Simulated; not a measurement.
**ClCuH3N (Cu(NH3)Cl): density, localisation and related maps**

```yaml
atoms:
  - { symbol: Cu, position_ang: [-0.0056, 0.0029, -1.1391] }
  - { symbol: N, position_ang: [0.0035, -0.0019, 0.8169] }
  - { symbol: H, position_ang: [-0.4075, 0.8490, 1.1907] }
  - { symbol: H, position_ang: [0.9495, -0.0712, 1.1814] }
  - { symbol: H, position_ang: [-0.5259, -0.7863, 1.1870] }
  - { symbol: Cl, position_ang: [-0.0140, 0.0075, -3.2368] }
```

Geometry: B3LYP-D4/def2-TZVP.

These are results of RKS PBE0-D4/def2-TZVP, not measurements.

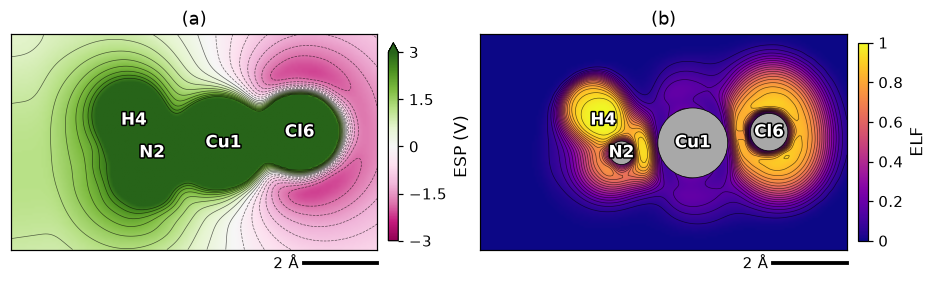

Figure 1. (a) molecular electrostatic potential; (b) ELF on the plane of atoms Cu1, N2 and H4. Grey discs cover the atomic cores in the ELF map.

Describe what can be read from this map.

Answer. The plane passes through Cu, N, H and Cl nuclei.
Cu–N (1.96 Å): the ELF peaks at about 0.95 in the valence shell of N, 0.6 Å from its nucleus, and is about 0.25 at the midpoint.
Cu–Cl (2.10 Å): the ELF peaks at about 0.80 in the valence shell of Cl, 0.9 Å from its nucleus, and is about 0.40 at the midpoint.
N–H (1.02 Å): the ELF climbs to about 1 towards the hydrogen, as it does in any bond to H: an ordinary covalent bond to hydrogen.
In this plane, outside the dense part of the molecule, the potential is most negative (−2.1 V) near Cl6.

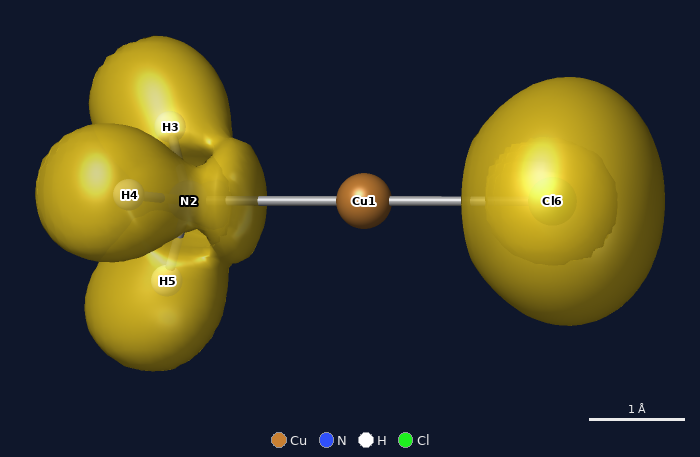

Figure 2. Isosurface of the electron localisation function at 0.75 (yellow), seen at a tilt. Only the valence region is drawn (cores and ρ < 0.01 e/Å³ removed).

Where are the electrons localised?

Answer. The ELF exceeds this value in one region wrapped around Cl (its valence shell) and one joined region spread over several atoms (H, N), in which their bonds and any lone pairs are merged.

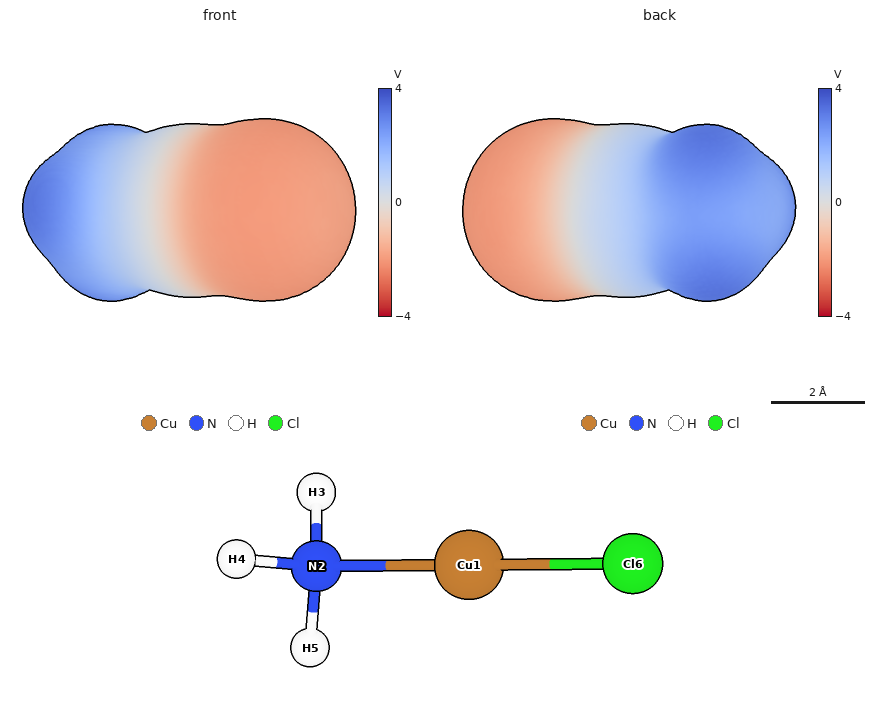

Figure 3. The electrostatic potential painted on the density surface at 0.002 e/bohr³, seen from the front and from behind; red is negative and blue positive. The bare structure is drawn below in the same view.

Describe the electrostatic potential map.

Answer. The most negative region (about −2.0 V, or −46 kcal/mol for a unit charge) lies over Cl6, the most positive (about +3.1 V, or +71 kcal/mol for a unit charge) over H3, H4 and H5.

Run time: the PBE0-D4/def2-TZVP single point behind this (6 atoms in its input) took 1.8 s (wall time) on 4 threads of Arm Neoverse V2. The command was `dft run in.yaml --threads 4 --pin off --events-out ev --progress --plain --max-ram 3916MiB`. The host was shared with other jobs. The program was a development build.
